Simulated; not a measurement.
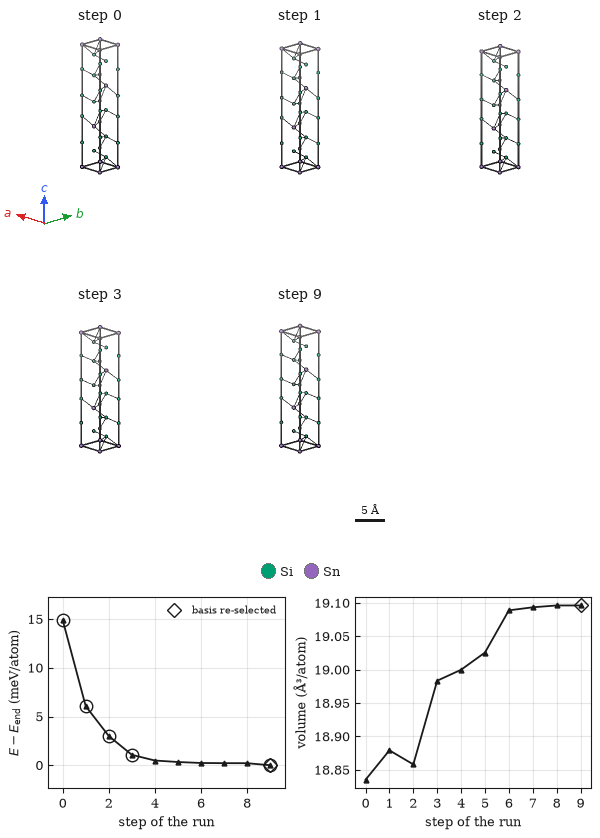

Frames of a relaxation of crystalline Si4Sn (a generated structure, set up in R-3m), marked on the history of the run. Style: ball-and-stick. Shown: the conventional cell (3 times the calculation's cell), from a free direction. Lengths and directions refer to the drawn axes.

Method: DFT PBE, scalar-relativistic, plane waves, PAW. Settings: plane-wave cutoff 420 eV; k-point mesh 12 × 12 × 12; occupations gaussian; smearing width 0.1 eV; no spin polarisation; cell and atoms relaxed; force threshold 0.01 eV/Å; at most 80 steps.

Question: Describe the path.

Answer: The largest moves relative to the cell, 0.089 Å, are those of Si atoms. Sn stays in place. The drawn cell changes as follows: a = b 3.616 → 3.765 Å (+4.1 %), c 24.954 → 23.328 Å (−6.5 %); the volume changes by +1.4 %. Among the contacts that change: Si–Si 2.445 → 2.420 Å. Bond angles that change, for instance: Si–Si–Si 95.4° → 102.2°, Si–Si–Sn 93.5° → 87.7°, Sn–Si–Sn 76.3° → 80.1°. The space group stays R-3m (No. 166). The energy falls by 14.9 meV per atom in 8 accepted moves (9 points after the start). Largest force component: 0.093 eV/Å at the start, 0.00014 eV/Å at the end. Pressure: 0.03 GPa at the start and 0.02 GPa at the end. At 1 point the geometry stayed and the basis and grid were re-selected for the new cell (energy shift of 0.2 meV per atom at most each time). Energy changes below include the shifts from bases selected anew. From step 0 to 1: volume +0.2 %, energy −8.8 meV per atom. From step 1 to 2: Si atoms move most (0.04 Å), volume −0.1 %, energy −3.1 meV per atom. From step 2 to 3: Si atoms move most (0.02 Å), volume +0.7 %, energy −1.9 meV per atom. From step 3 to 9: Si atoms move most (0.03 Å), volume +0.6 %, energy −1.1 meV per atom.

The PBE cell relaxation behind this (5 atoms in its input) needed 4 min on one thread of Intel Xeon at 2.7 GHz, with a peak memory of 0.61 GiB. Command: `dft run input.yaml --threads 1 --pin off --max-ram 2560MiB --backend cpu --events-out ev --progress --plain --runs-dir out`. The host was shared, and the program was a development build.
